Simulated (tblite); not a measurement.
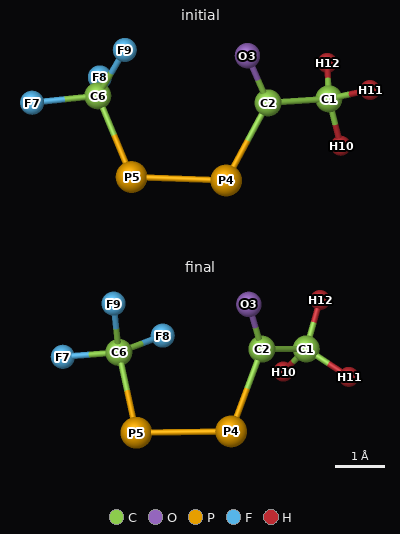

The structure of C$_{3}$H$_{3}$F$_{3}$OP$_{2}$ before (top) and after (bottom) a relaxation, at one scale.

The picture is a ball-and-stick view, seen at a tilt.

All numbers below come from GFN2-xTB geometry optimisation, gas phase in tblite. 

What changed between the two?

The energy falls by 68.0 kJ/mol in 130 geometry steps. The atom that moves furthest after the best rigid fit is H10 (1.44 Å). Largest moves by element: H 1.44 Å, F 1.38 Å, P 0.66 Å, C 0.51 Å, O 0.30 Å. Among the contacts that change: C6–F7 1.409 → 1.340 Å, P5–C6 1.852 → 1.916 Å, C2–P4 1.837 → 1.895 Å, C6–F8 1.405 → 1.347 Å. Among the angles between lasting bonds that change: C2–P4–P5 115.7° → 106.5°, C1–C2–O3 120.4° → 126.7°, P5–C6–F7 104.2° → 108.9°. Among other motions, groups turn about C1–C2 by about 50°, P5–C6 by about 40°, C2–P4 by about 25°.

Time and hardware: the GFN2-xTB geometry optimisation behind this (12 atoms in its input) took 0.76 s of wall time on one thread of Arm Neoverse V2, with a peak memory of 0.18 GiB. The host was shared with other jobs, which can slow a run.
